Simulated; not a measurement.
# PmI$_{2}$: what the fields show

Input

```
crystal:
  lattice:
    - [-1.9970671234, 1.9970671234, 7.8201011821]
    - [1.9970671234, -1.9970671234, 7.8201011821]
    - [1.9970671234, 1.9970671234, -7.8201011821]
  atoms:
    - { symbol: I, position: [0.6206154863, 0.6206154863, 0.0] }
    - { symbol: I, position: [0.3793845137, 0.3793845137, 0.0] }
    - { symbol: Pm, position: [0.0, 0.0, 0.0], spin: 5.29 }
basis:
  ecutwfc: 600
  ecutrho_ratio: 5
kpoints:
  mp_grid: { grid: [12, 12, 12] }
  band_path:
    path:
      - [[0.0, 0.0, 0.0], [0.0, 0.0, 0.5], [0.25, 0.25, 0.25], [0.0, 0.5, 0.0], [0.0, 0.0, 0.0], [0.5, 0.5, -0.5], [0.26630424, 0.73369576, -0.26630424]]
      - [[-0.26630424, 0.26630424, 0.26630424], [0.0, 0.0, 0.0]]
      - [[0.0, 0.0, 0.5], [-0.03260848, 0.03260848, 0.5]]
      - [[0.5, 0.5, -0.03260848], [0.5, 0.5, -0.5]]
    npoints: 14
hamiltonian:
  xc: pbe
scf:
  occupations: { method: gaussian, width: 0.05 }
  lower_state_search: "off"
  n_extra_bands: 17
output:
  forces: true
  stress: true
  eigenvalues: true
  populations: true
  hubbard: { sites: [{ species: Pm, l: f }] }
  dos: { projected: true, de: 0.02, nscf_kmesh: { grid: [18, 18, 18] } }
  bader: true
  write_density: true
  write_potential: true
  elf: true
  volumetric_format: npy
magnetization:
  spin_polarized: true
checkpoint:
  read: start.run
  write: ck
  compress: false
  write_wavefunctions: false
  write_every: 100000
```

Launched as:

```sh
dft run input.yaml --threads 2 --pin off --max-ram 2662MiB --backend cpu --events-out ev --progress --plain --runs-dir out
```

Below, planes, directions and counts refer to the conventional cell (a = 3.99 Å, b = 3.99 Å, c = 15.64 Å, α = 90.00°, β = 90.00°, γ = 90.00°).

Space group I4/mmm; started from the NdI2 prototype, which need not be the ambient phase; the SCF solution may not be the lowest one; no Hubbard U on the f states and no spin–orbit coupling; spin-polarised.

These are results of DFT PBE, scalar-relativistic, plane waves, PAW, not measurements.

Core electrons are frozen (PAW), and the valence fields are smoothed inside the atomic spheres.

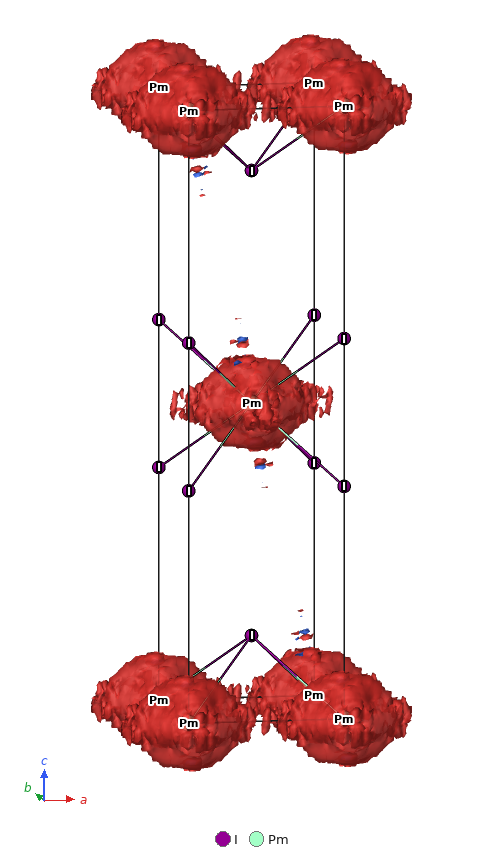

Figure 1. Isosurfaces of the magnetisation density (up minus down) at +0.04 (red) and −0.04 e/Å³ (blue), seen slightly off an axis. Sticks mark near contacts.

Which atoms carry the moments, and with what signs?

The largest spin moments sit on Pm: +4.8 μB (×2) in one cell of 6 atoms: parallel main moments, as they must be, since the calculation's own cell holds one magnetic site. The cell of the calculation (3 atoms) carries 5.0 μB of net spin moment.

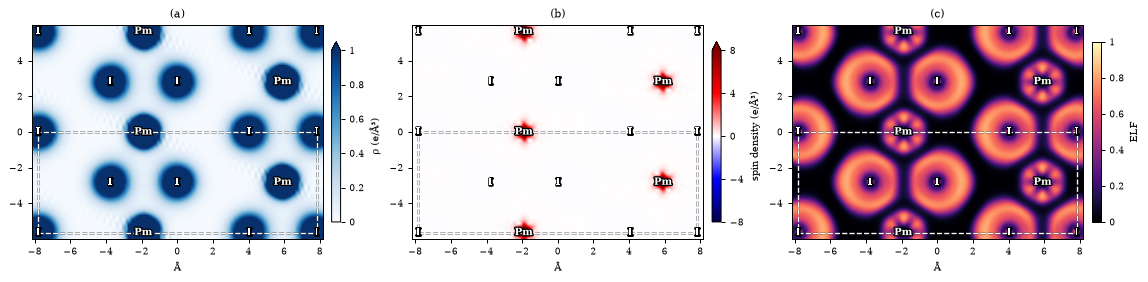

Figure 2. (a) valence charge density (pseudo); (b) spin density (up minus down); (c) ELF on the (11̄0) plane of the conventional cell.

What does the map show?

The section cuts through I and Pm sites.
Pm–I (3.40 Å): the density is about 0.14 e/Å³ at the midpoint; the ELF peaks at about 0.75 in the valence shell of I, 1.3 Å from its nucleus, and drops to about 0.10 between the two atoms; no localised pair shows between them.
The density dies away to nearly zero in the voids.
The features right at Pm lie inside the PAW spheres, where the map follows smoothed inner orbitals and isn't to be read closely.

How much charge does the calculation move between the atoms?

Electrons move from Pm towards I. Bader charges: I −0.69 and Pm +1.38 e.

Run time: the run behind this (3 atoms in its input, 3 SCF iterations) needed 4.3 min of wall time on 2 threads of Arm Neoverse V1, with a peak memory of 2.2 GiB. The host was shared, and the program was a development build.
